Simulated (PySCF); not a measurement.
Consider C$_{5}$H$_{7}$N$_{3}$ (SMILES C=Cc1n[nH]nc1C).

```xyz
15

C    -2.2580   -1.4306   -0.1719
C    -0.9597   -1.1626   -0.1130
C    -0.4225    0.1734   -0.0044
N    -1.1591    1.2830    0.0459
N    -0.2865    2.2565    0.1410
N     0.9774    1.8851    0.1588
C     0.9413    0.5648    0.0676
C     2.1600   -0.2796    0.0516
H    -2.6264   -2.4386   -0.2526
H    -2.9852   -0.6379   -0.1401
H    -0.2211   -1.9527   -0.1440
H    -0.5629    3.2246    0.1971
H     3.0387    0.3544    0.1267
H     2.1491   -0.9777    0.8879
H     2.2108   -0.8540   -0.8727
```

Geometry: GFN2-xTB.

Level of theory: PySCF, PBE0/pcSseg-1, SCF density, gas phase, non-relativistic.

### What can the converged electron density and electron localisation function tell about the bonding?

N–N (1.31 Å): ρ is about 2.7 e/Å³ halfway; the ELF peaks at about 0.90 between the atoms (a covalent bond).
C–N (1.32 Å): ρ is about 2.5 e/Å³ halfway; the ELF peaks at about 0.90 between the atoms (a covalent bond).
C–C (1.33 Å): the density is about 2.3 e/Å³ at the midpoint; the ELF peaks at about 0.95 between the atoms (a short, multiple covalent bond).
N–H (1.01 Å): the density is about 3 e/Å³ at the midpoint; the ELF climbs to about 1 towards the hydrogen, as it does in any bond to H; a covalent bond by its length.

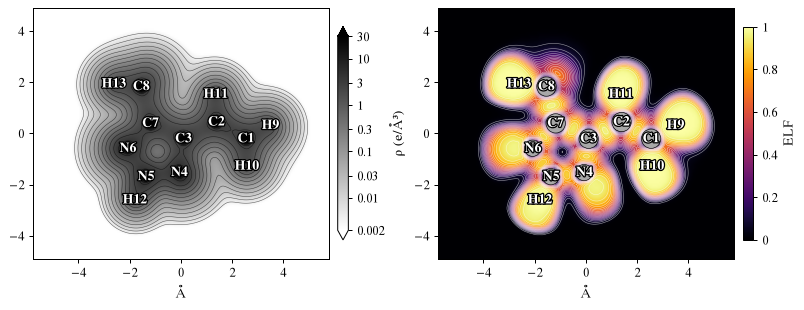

Computed electron density and electron localisation function on the plane of atoms C3, C7 and C8, in this order. Grey discs cover the atomic cores in the ELF map. 

Run time: the PBE0/pcSseg-1 NMR shielding run behind this (15 atoms in its input) took 29 s of wall time on one thread of Arm Neoverse V1, with a peak memory of 0.76 GiB. The host was shared, so the time is rough.
